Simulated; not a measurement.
# The In2O2 bilayer (AB) between two gates

How does the In2O2 bilayer (AB) take up charge from its gate?

Method: plane-wave DFT, PBE-D3(BJ), built-in PAW, in the first sound run; inputs show where later runs differ.

## (1) The starting structure

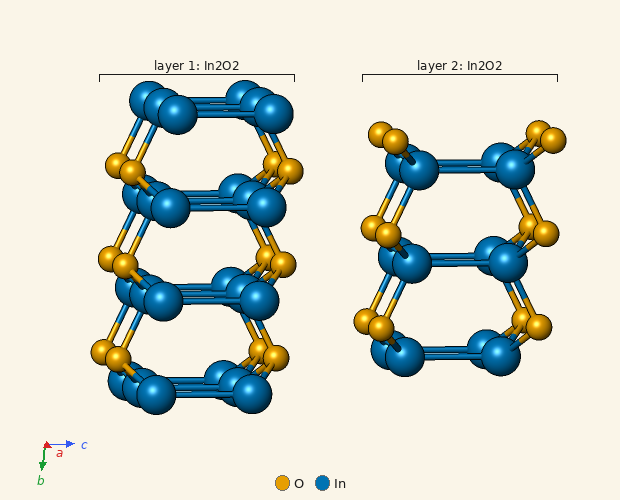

The cell as given, from the side, with the c axis across the page (oxygen orange, indium blue). 2×3×1 cells are drawn. Some periodic images of atoms are drawn too.

The cell holds 8 atoms: 4 O and 4 In. Cell: a = 3.292 Å, b = 3.292 Å, c = 55.447 Å, α = 90.0°, β = 90.0°, γ = 120.0°. Regions: layer 1: In2O2, 4 atoms (2 O and 2 In); layer 2: In2O2, 4 atoms (2 O and 2 In). Vacuum lies along c.

## (2) Relaxation

The starting cell is a guess, so the in-plane lattice and the atoms are relaxed first, with the slab cut off from its images along the normal.

Contents of input.yaml:

```yaml
crystal:
  lattice:
    - [3.2916, 0.0, 0.0]
    - [-1.6458, 2.8506092191, 0.0]
    - [0.0, 0.0, 55.4472746957]
  atoms:
    - { symbol: O, position: [0.3333333333, 0.6666666667, 0.3895592726] }
    - { symbol: In, position: [0.0, 0.0, 0.4060942363] }
    - { symbol: In, position: [0.0, 0.0, 0.4573140666] }
    - { symbol: O, position: [0.3333333333, 0.6666666667, 0.4738490303] }
    - { symbol: O, position: [0.6666666667, 0.3333333333, 0.5261509697] }
    - { symbol: In, position: [0.3333333333, 0.6666666667, 0.5426859334] }
    - { symbol: In, position: [0.3333333333, 0.6666666667, 0.5939057637] }
    - { symbol: O, position: [0.6666666667, 0.3333333333, 0.6104407274] }
  periodic: [true, true, false]
kpoints:
  mp_grid: { grid: [12, 12, 1] }
hamiltonian:
  xc: pbe
  dispersion: d3bj
scf:
  occupations: { method: fermi_dirac, width: 0.05 }
  convergence: { dr2_threshold: 1.0e-09 }
relax:
  f_tol: 0.004
  max_steps: 90
  cell: {}
output:
  write_potential: true
  write_density: true
  volumetric_format: npy
```

The run is started by

```sh
$ dft run input.yaml --threads 4 --pin off --max-ram 12288MiB --backend cpu --events-out ev --progress --plain --runs-dir out
```

Numbers of over 12 decimals in the logs are rounded to 6 here.

The log of the run:

```text
Warning: relax.cell: scf.convergence.dr2_threshold = 1e-9 eV is looser than the 1.61635351633e-10 eV advised for a relaxation that steers and ends on the stress (1e-10 eV for each atom of the cell: 8, times the square of relax.cell.stress_2d_tol = 0.05 N/m over 22.2 Å (the atoms' height at the walk's start and 5 Å past either face), 2.247e-2 GPa, over a crystal's default 0.05). What an SCF threshold leaves in a stress goes as its square root, and in the free energy as the threshold itself, and one threshold admits the most on a small cell: [figures from the program's tests cut] Set scf.convergence.dr2_threshold to 1.61635351633e-10 eV or tighter. [rest of the remark cut]
Engine: dft, aarch64-unknown-linux-gnu
Pseudopotentials: kind: paw
Pseudopotential: O, paw, valence charge 6, recommended cutoff 420 eV (normal), O.paw
Pseudopotential: In, paw, valence charge 13, recommended cutoff 420 eV (normal), In.paw
Functional definition: PBE
  parameter kappa = 0.804
  parameter beta = 0.066725
  exchange = pbe_x(kappa = kappa, mu = beta*pi^2/3)
  correlation = pbe_c(beta = beta)
Crystal: 8 atoms, lattice volume = 520.265 Å³
Basis set: ecut = 420 eV, 10373 PW (Γ), exchange–correlation on 48×48×750 points (8 copies of the dense FFT grid, shifted against one another)
Bands: 46, of which v1, the nominal top of the filled ones, is band 38 counted from 1 (37 counted from 0)
Symmetry: 6 space group operations
Space group: P3m1 (ITA 156), of the structure as read, at distance tolerance 8.0e-5 Å
k-points: 19 of 144 (time reversal used)
Non-local potential: O, projectors of the file, l = 0: 2, l = 1: 2, l = 2: 1
Non-local potential: In, projectors of the file, l = 0: 2, l = 1: 2, l = 2: 2, l = 3: 2
PAW form: soft (Blöchl's): semilocal exchange-correlation on the pseudo side does not see the compensation charge
PAW one-centre angular grid: O, 110 points (default); XC on 64 Gauss nodes
PAW one-centre angular grid: In, 590 points (default); XC on 64 Gauss nodes
Initial density: superposition of atomic densities (neutral atoms: chi_scale 0, normalization atom), corrected by the library's trained network
Initial wavefunctions: pseudopotential atomic-orbital guess
Functional: x = pbe(κ = 0.804, μ = 0.219515), c = pbe(β = 0.066725)
SCF iter   1: F=—  HF=-24660.934053 eV  |F-HF|=—  |Δ(HF+E_count)|=         —  Δρ=4.25e-3  dr2=1.57e-1  ethr=1.77e-3  ⟨swp⟩=13.1  Hψ=5636  notcnv=0  defer=10
preconditioner: auto → Resta (q_TF=auto, 1.980 Å⁻¹)  ε∞=1.9  [insulator: Δε(μ)=0.658 eV  Ē_g=14.954 eV  σ=0.050 eV  W_gap=1.00  n_scr=34 (ndim 8)  ℏωp=14.2 eV  f_vac=0.727  D(μ)=0.00/eV (n_scr^D=0)  ε∞_Penn≈1.9  vacuum switching on, ρ_ref=1.6e-2 e/Å³]
SCF iter   2: F=—  HF=-24660.926000 eV  |F-HF|=—  |Δ(HF+E_count)|=   8.05e-3  Δρ=4.25e-3  dr2=1.27e-1  ethr=2.06e-4  ⟨swp⟩=4.7  Hψ=2204  notcnv=0  defer=58
SCF iter   3: F=—  HF=-24660.907329 eV  |F-HF|=—  |Δ(HF+E_count)|=   1.87e-2  Δρ=1.25e-3  dr2=1.82e-2  ethr=1.68e-4  ⟨swp⟩=3.6  Hψ=1692  notcnv=0  defer=58
SCF iter   4: F=—  HF=-24660.905967 eV  |F-HF|=—  |Δ(HF+E_count)|=   1.36e-3  Δρ=6.99e-4  dr2=3.76e-3  ethr=2.39e-5  ⟨swp⟩=2.3  Hψ=1361  notcnv=0  defer=58
SCF iter   5: F=—  HF=-24660.905977 eV  |F-HF|=—  |Δ(HF+E_count)|=   1.04e-5  Δρ=3.19e-4  dr2=7.37e-4  ethr=4.94e-6  ⟨swp⟩=2.5  Hψ=1228  notcnv=0  defer=58
SCF iter   6: F=—  HF=-24660.906073 eV  |F-HF|=—  |Δ(HF+E_count)|=   9.65e-5  Δρ=1.34e-4  dr2=2.72e-4  ethr=9.70e-7  ⟨swp⟩=3.0  Hψ=1594  notcnv=0  defer=58
SCF iter   7: F=—  HF=-24660.906081 eV  |F-HF|=—  |Δ(HF+E_count)|=   7.68e-6  Δρ=5.24e-5  dr2=2.10e-5  ethr=3.58e-7  ⟨swp⟩=2.2  Hψ=1169  notcnv=0  defer=58
SCF iter   8: F=—  HF=-24660.906111 eV  |F-HF|=—  |Δ(HF+E_count)|=   2.97e-5  Δρ=2.83e-5  dr2=3.56e-6  ethr=2.76e-8  ⟨swp⟩=2.9  Hψ=1523  notcnv=0  defer=58
SCF iter   9: F=—  HF=-24660.905923 eV  |F-HF|=—  |Δ(HF+E_count)|=   1.88e-4  Δρ=1.16e-5  dr2=6.52e-7  ethr=4.68e-9  ⟨swp⟩=2.9  Hψ=1674  notcnv=0  defer=58
SCF iter  10: F=—  HF=-24660.905923 eV  |F-HF|=—  |Δ(HF+E_count)|=   2.74e-8  Δρ=3.70e-6  dr2=6.85e-8  ethr=8.57e-10  ⟨swp⟩=3.2  Hψ=1681  notcnv=0  defer=58
SCF iter  11: F=—  HF=-24660.905923 eV  |F-HF|=—  |Δ(HF+E_count)|=   7.46e-8  Δρ=2.55e-6  dr2=4.16e-8  ethr=9.01e-11  ⟨swp⟩=3.2  Hψ=1848  notcnv=0  defer=58
SCF iter  12: F=—  HF=-24660.905923 eV  |F-HF|=—  |Δ(HF+E_count)|=   4.95e-9  Δρ=6.24e-7  dr2=2.19e-9  ethr=5.47e-11  ⟨swp⟩=2.8  Hψ=1698  notcnv=0  defer=58
SCF iter  13: F=-24660.905923 eV  HF=-24660.905923 eV  |F-HF|=2.84e-10  |Δ(HF+E_count)|=   3.11e-9  Δρ=3.08e-7  dr2=5.04e-10  ethr=1.32e-12  ⟨swp⟩=11.5  Hψ=7090  notcnv=0
SCF 1 converged in 13 iterations: F = -24660.905923 eV  dr2 = 5.04e-10
  greatest PAW one-centre occupation: 0.984 electrons in one spin orbital (limit 2), on the In atom at site 6 (counted from 0), in its partial waves of l = 2
relax step   1: F+E_penalty+E_count = -24660.90592289 eV  Δ(F+E_penalty+E_count) = +0.000e0 eV  max|allowed force component| = 2.700e-1 eV/Å  Δτ_max = 0.0000 Å  P = +11.226 N/m  Ω = 520.265 Å³  fix = [c, alpha, beta]  reactions: c +0.000 N/m  (13 SCF iters, accepted)
Crystal: 8 atoms, lattice volume = 564.554 Å³
Basis set: ecut = 420 eV, 10985 PW (Γ), exchange–correlation on 48×48×750 points (8 copies of the dense FFT grid, shifted against one another)
Initial density: handed on by an earlier stage of this run
Initial wavefunctions: those handed on with the density
iter 1 solved again at ethr=5.74e-4 eV; its pass at ethr=3.10e-3 eV (dr2=4.36e-1 eV) is discarded
SCF iter   1: F=—  HF=-24661.305907 eV  |F-HF|=—  |Δ(HF+E_count)|=         —  Δρ=8.29e-3  dr2=4.37e-1  ethr=5.74e-4  ⟨swp⟩=2.6  Hψ=6708  notcnv=0  defer=1
preconditioner: auto → LDOS  [insulator: Δε(μ)=0.227 eV  Ē_g=14.775 eV  σ=0.050 eV  W_gap=0.67  n_scr=34 (ndim 8)  ℏωp=13.6 eV  f_vac=0.735  D(μ)=0.15/eV (n_scr^D=2)  ε∞_Penn≈1.9  β→1.0]
SCF iter   2: F=—  HF=-24661.246782 eV  |F-HF|=—  |Δ(HF+E_count)|=   5.91e-2  Δρ=4.44e-3  dr2=1.83e-1  ethr=5.74e-4  ⟨swp⟩=4.2  Hψ=2263  notcnv=0  defer=16
SCF iter   3: F=—  HF=-24661.196636 eV  |F-HF|=—  |Δ(HF+E_count)|=   5.01e-2  Δρ=1.47e-3  dr2=1.15e-2  ethr=2.40e-4  ⟨swp⟩=3.9  Hψ=1952  notcnv=0  defer=46
SCF iter   4: F=—  HF=-24661.193779 eV  |F-HF|=—  |Δ(HF+E_count)|=   2.86e-3  Δρ=4.02e-4  dr2=8.57e-4  ethr=1.51e-5  ⟨swp⟩=3.1  Hψ=2028  notcnv=0  defer=55
SCF iter   5: F=—  HF=-24661.193639 eV  |F-HF|=—  |Δ(HF+E_count)|=   1.40e-4  Δρ=6.56e-5  dr2=2.88e-5  ethr=1.13e-6  ⟨swp⟩=3.0  Hψ=1744  notcnv=0  defer=55
SCF iter   6: F=—  HF=-24661.193719 eV  |F-HF|=—  |Δ(HF+E_count)|=   8.03e-5  Δρ=1.94e-5  dr2=2.31e-6  ethr=3.79e-8  ⟨swp⟩=3.2  Hψ=2052  notcnv=0  defer=55
[...]
relax step   9: F+E_penalty+E_count = -24661.36984612 eV  Δ(F+E_penalty+E_count) = -5.661e-2 eV  max|allowed force component| = 2.932e-3 eV/Å  Δτ_max = 0.0000 Å  P = +0.880 N/m  Ω = 571.065 Å³  fix = [c, alpha, beta]  reactions: c +0.000 N/m  stress off target by 8.80e-1 N/m on what of the cell is left free  SCF on the basis re-selected at this cell (its energy is not comparable with the rows above)  (9 SCF iters)
relax step  10: F+E_penalty+E_count = -24661.36912496 eV  Δ(F+E_penalty+E_count) = +7.212e-4 eV  max|allowed force component| = 8.124e-3 eV/Å  Δτ_max = 0.0303 Å  P = -0.017 N/m  Ω = 575.687 Å³  energy of the carried Pulay correction = -2.985e-3 eV  fix = [c, alpha, beta]  reactions: c -0.000 N/m  (10 SCF iters, accepted)
relax step  11: F+E_penalty+E_count = -24661.36911445 eV  Δ(F+E_penalty+E_count) = +1.051e-5 eV  max|allowed force component| = 6.947e-3 eV/Å  Δτ_max = 0.0042 Å  P = -0.006 N/m  Ω = 575.719 Å³  energy of the carried Pulay correction = -3.006e-3 eV  fix = [c, alpha, beta]  reactions: c -0.000 N/m  (8 SCF iters, accepted)
relax step  12: F+E_penalty+E_count = -24661.36911640 eV  Δ(F+E_penalty+E_count) = -1.945e-6 eV  max|allowed force component| = 4.754e-4 eV/Å  Δτ_max = 0.0009 Å  P = -0.000 N/m  Ω = 575.722 Å³  energy of the carried Pulay correction = -3.008e-3 eV  fix = [c, alpha, beta]  reactions: c -0.000 N/m  (6 SCF iters, accepted)
iter 1 solved again at ethr=2.12e-7 eV; its pass at ethr=3.10e-3 eV (dr2=1.61e-4 eV) is discarded
SCF iter   1: F=—  HF=-24661.371404 eV  |F-HF|=—  |Δ(HF+E_count)|=         —  Δρ=3.86e-5  dr2=7.99e-7  ethr=2.12e-7  ⟨swp⟩=5.8  Hψ=9131  notcnv=0
preconditioner: auto → LDOS  [insulator: Δε(μ)=0.174 eV  Ē_g=14.751 eV  σ=0.050 eV  W_gap=0.70  n_scr=34 (ndim 8)  ℏωp=13.5 eV  f_vac=0.752  D(μ)=0.61/eV (n_scr^D=6)  ε∞_Penn≈1.8  β→1.0]
SCF iter   2: F=—  HF=-24661.372151 eV  |F-HF|=—  |Δ(HF+E_count)|=   7.46e-4  Δρ=1.68e-5  dr2=1.37e-6  ethr=1.05e-9  ⟨swp⟩=4.1  Hψ=2791  notcnv=0  defer=3
SCF iter   3: F=—  HF=-24661.372150 eV  |F-HF|=—  |Δ(HF+E_count)|=   2.66e-7  Δρ=1.29e-5  dr2=1.20e-6  ethr=1.05e-9  ⟨swp⟩=2.8  Hψ=1676  notcnv=0  defer=3
SCF iter   4: F=—  HF=-24661.372148 eV  |F-HF|=—  |Δ(HF+E_count)|=   1.94e-6  Δρ=4.98e-6  dr2=1.30e-7  ethr=1.05e-9  ⟨swp⟩=3.1  Hψ=1377  notcnv=0  defer=3
SCF iter   5: F=—  HF=-24661.372150 eV  |F-HF|=—  |Δ(HF+E_count)|=   1.59e-6  Δρ=1.39e-6  dr2=1.06e-8  ethr=1.71e-10  ⟨swp⟩=3.5  Hψ=1847  notcnv=0  defer=3
SCF iter   6: F=—  HF=-24661.372150 eV  |F-HF|=—  |Δ(HF+E_count)|=   1.76e-7  Δρ=3.26e-7  dr2=1.21e-9  ethr=1.39e-11  ⟨swp⟩=3.3  Hψ=1814  notcnv=0  defer=3
iter 7 met the thresholds in force, and the SCF goes on: an eigenvalue changes by 1.34 meV, over its tolerance of 1.02 meV (output.eigenvalues, Limitations)
SCF iter   7: F=-24661.372150 eV  HF=-24661.372150 eV  |F-HF|=1.06e-8  |Δ(HF+E_count)|=  7.02e-10  Δρ=7.09e-8  dr2=1.82e-11  ethr=1.32e-12  ⟨swp⟩=17.8  Hψ=7340  notcnv=0
SCF iter   8: F=-24661.372150 eV  HF=-24661.372150 eV  |F-HF|=1.86e-9  |Δ(HF+E_count)|=   8.64e-9  Δρ=2.67e-8  dr2=7.13e-12  ethr=1.00e-12  ⟨swp⟩=7.3  Hψ=5143  notcnv=0
SCF 13 converged in 8 iterations: F = -24661.372150 eV  dr2 = 7.13e-12
relax step  13: F+E_penalty+E_count = -24661.37215010 eV  Δ(F+E_penalty+E_count) = -3.034e-3 eV  max|allowed force component| = 4.875e-4 eV/Å  Δτ_max = 0.0000 Å  P = +0.015 N/m  Ω = 575.722 Å³  fix = [c, alpha, beta]  reactions: c +0.000 N/m  stress off target by 1.46e-2 N/m on what of the cell is left free  SCF on the basis re-selected at this cell (its energy is not comparable with the rows above)  (8 SCF iters)
basis re-selected at this cell: Δ(F+E_penalty+E_count) = -3.034e-3 eV, ΔP = +0.015 N/m vs the last step (what re-selecting the basis moved, of the pressure what is left beyond the Pulay correction that the steps carried, after the strain that the cell walked since its last selection, with what the two solves' SCF thresholds leave and, on support functions, any second-order correction that the steps lacked; it is no m [...]
WARN: The output density's exchange-correlation potential varies sharply where the density is thin. Do not read a vacuum level from v_tot or v_xc, or from such a field of the output density. On a cell that repeats whose density bears no net charge and no dipole along the vacuum's axis use v_es (v_loc + v_h of the components); under efield.dipole_correction with no amplitude use v_es + v_field, which holds any externa [...]
SCF converged after 8 iterations
an eigenvalue changed by more than its tolerance at an iteration that met the thresholds in force, so the SCF went on 1 time: the last check found none over its tolerance
Free energy (F): -24661.372150 eV
Harris-Foulkes:  -24661.372150 eV  (|F-HF|=1.86e-9)
Internal energy: -24661.365850 eV  (E = F + TS)
E sigma→0 (E₀):  -24661.369000 eV
Entropy (-TS):   -0.006300 eV (-0.787 meV/atom)
Fermi energy:    -6.062738 eV
--- Per-component energies (eV) ---
  E_band       = -1239.957719
  E_kinetic    = 1670.008699
  E_local      = -492079.874965  (includes V_loc(G=0)·N_el)
  E_nonlocal   = 1667.829695
  E_hartree    = 244819.504894
  E_xc         = -1151.996909
  E_vxc        = -768.569199  (∫ρ·V_xc dr)
  E_paw        = -17259.875814  (= ΣΔE_a)
  E_vpaw       = -1368.371100  (= ΣTr[D̂ρ^β])
  E_aug_tail   = 0.009643  (compensation charges beyond the density's cutoff)
  E_ewald      = 237674.457426
  E_disp       = -1.428518  (pairwise vdW)
  E_smearing   = -0.006300  (= −TS)
  E_closure    = -0.000000  (closes the sum)
  Σ components = -24661.372150   (vs F -24661.372150, Δ=0.00e0)
--- Forces (eV/Å), atoms counted from 1 ---
  atom   1  O     -0.00000000    -0.00000000     0.00025661
  atom   2  In     0.00000000    -0.00000000    -0.00036489
  atom   3  In     0.00000000    -0.00000000    -0.00045522
  atom   4  O      0.00000000    -0.00000000     0.00048746
  atom   5  O     -0.00000000    -0.00000000     0.00011444
  atom   6  In     0.00000000    -0.00000000    -0.00011911
  atom   7  In     0.00000000    -0.00000000     0.00014810
  atom   8  O      0.00000000    -0.00000000    -0.00006797
  max |Σ_I F_I| component: 5.91e-7 eV/Å
--- 2D stress c σ (N/m, compression-positive) ---
        0.014622       0.000000      -0.000000
        0.000000       0.014622      -0.000000
       -0.000000      -0.000000       0.000000
  P = ½ c Tr σ = 0.0146 N/m
--- Band table (eV; the first three rows and the last of 19) ---
  k-point 0: bands = [... 34 lower, -7.9218, -7.9218, -7.8256, -6.8930, -6.3054, -5.1884, -3.1607, -2.5153, ... 4 higher]
  k-point 1: bands = [... 34 lower, -8.1209, -7.9802, -7.4450, -6.7455, -5.9622, -5.0064, -2.9680, -2.3109, ... 4 higher]
  k-point 2: bands = [... 34 lower, -8.2633, -8.1380, -7.1398, -6.5828, -5.2317, -4.5076, -2.5031, -1.8080, ... 4 higher]
  k-point 18: bands = [... 34 lower, -8.3610, -8.0634, -6.6244, -6.1364, -3.2647, -2.8116, -2.1186, -1.6241, ... 4 higher]
  the weakly bound empty levels are not read free of the cell's end (no_gap_told)
--- Relaxed structure (11 steps of the walk, 11 accepted, 2 SCFs on fresh bases) ---
  F+E_penalty+E_count = -24661.37215010 eV   max|allowed force component| = 4.875e-4 eV/Å   (the final SCF, on the basis selected at the relaxed cell)
  cell:  # Å, volume = 575.7222 Å³
    - [3.462590, 6.327900603306229e-18, 0]
    - [-1.731295, 2.998691, 0]
    - [0, 0, 55.4472746957]
  atoms:
    - { symbol: O, position: [0.333333, 0.666667, 0.402850] }
    - { symbol: In, position: [1.462783181558705e-17, -3.238150488543893e-17, 0.416724] }
    - { symbol: In, position: [1.4533844688390572e-17, -3.238150488543893e-17, 0.467913] }
    - { symbol: O, position: [0.333333, 0.666667, 0.481773] }
    - { symbol: O, position: [0.666667, 0.333333, 0.518781] }
    - { symbol: In, position: [0.333333, 0.666667, 0.531797] }
    - { symbol: In, position: [0.333333, 0.666667, 0.583099] }
    - { symbol: O, position: [0.666667, 0.333333, 0.597063] }
```

The job ended after 3.3 min (4 threads of Arm Neoverse V1, shared host; peak memory 1.2 GiB).

The steps of the relaxation:

| step | energy less that of the first step (eV) | largest force component (eV/Å) | volume (Å³) |
| --- | --- | --- | --- |
| 1 | 0.0000 | 0.2700 | 520.27 |
| 2 | -0.2876 | 0.1580 | 564.55 |
| 3 | -0.3409 | 0.1921 | 563.56 |
| 4 | -0.3919 | 0.1141 | 563.78 |
| 5 | -0.4045 | 0.0738 | 567.08 |
| 6 | -0.4046 | 0.1111 | 572.28 |
| 7 | -0.4073 | 0.0117 | 571.02 |
| 8 | -0.4073 | 0.0007 | 571.07 |
| 9* | -0.4639 | 0.0029 | 571.07 |
| 10 | -0.4632 | 0.0081 | 575.69 |
| 11 | -0.4632 | 0.0069 | 575.72 |
| 12 | -0.4632 | 0.0005 | 575.72 |
| 13* | -0.4662 | 0.0005 | 575.72 |

Relaxation steps marked * repeat the geometry before them on a plane-wave basis chosen anew for their cell, so energy and pressure can jump there.

The run keeps the 6 symmetry operations that it works with, so distortions that break them were not tested.

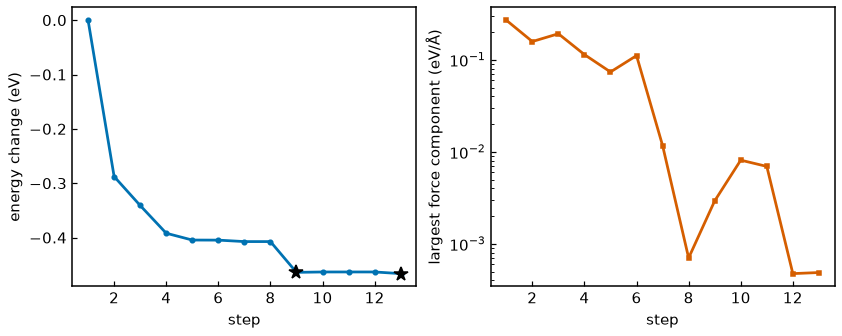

Energy and largest force along the relaxation. Stars mark steps on a basis chosen anew.

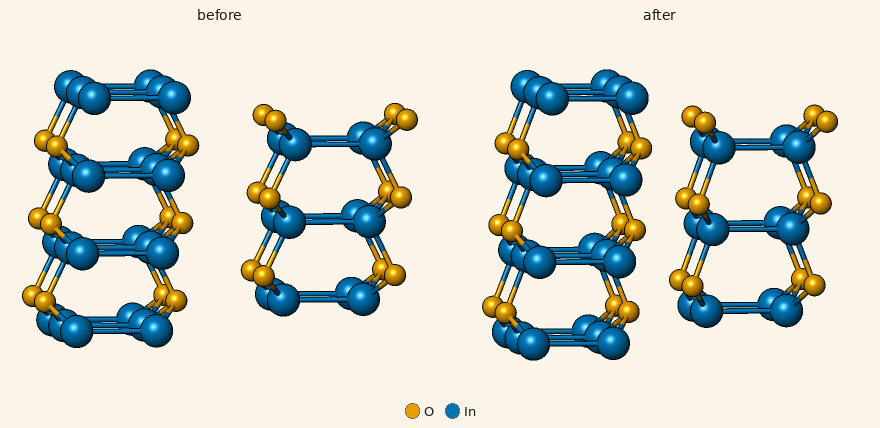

The structure before and after the relaxation, drawn at the same scale.

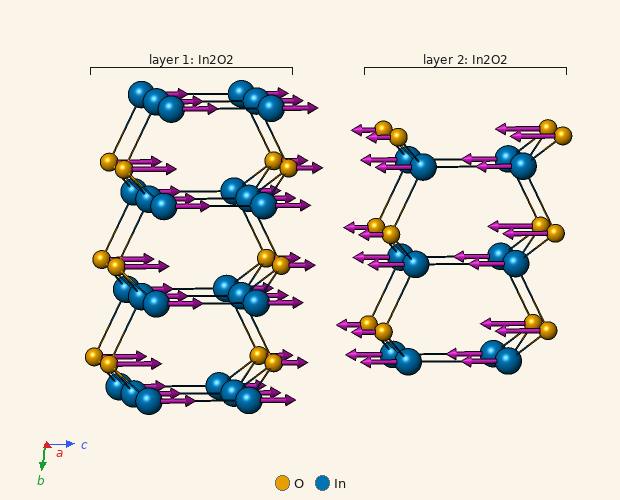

Displacements in the relaxation, exaggerated, measured against the changing cell; the longest in the cell stands for 0.74 Å. 2×3×1 cells are drawn. Some periodic images of atoms are drawn too.

| cell as run | before | after | change |
| --- | --- | --- | --- |
| a (Å) | 3.292 | 3.463 | +5.2 % |
| b (Å) | 3.292 | 3.463 | +5.2 % |

The atoms that moved most (Å, along periodic axes as changes of fractional coordinates times the final cell, across vacuum about the mean position):

| atom | dx | dy | dz | length |
| --- | --- | --- | --- | --- |
| O8 | 0.000 | 0.000 | -0.742 | 0.742 |
| O1 | 0.000 | 0.000 | 0.737 | 0.737 |
| In6 | 0.000 | 0.000 | -0.604 | 0.604 |
| In7 | 0.000 | 0.000 | -0.599 | 0.599 |
| In2 | 0.000 | 0.000 | 0.589 | 0.589 |
| In3 | 0.000 | 0.000 | 0.588 | 0.588 |
| O4 | 0.000 | 0.000 | 0.439 | 0.439 |
| O5 | 0.000 | 0.000 | -0.409 | 0.409 |

This step gave:

| Quantity | Value |
| --- | --- |
| energy at zero smearing | -24661.3690 eV |

The lattice constant a goes from 3.292 to 3.463 Å.

(Continued in part 2 of 4.)

[Logs are printed without paths, hosts, clocks, repeated set-up lines and the standing remarks that a program may print on its own settings, such as how far it seeks lower states.]

[Hosts, paths, dates, database ids (printed as entryN), source tags and the programs' standing remarks are cut or masked in the printed files.]

[Maps of the electrostatic potential energy from the program leave out the sawtooth potential of an applied field or a dipole correction, so their vacuum need not be flat; planar profiles and work functions include it.]
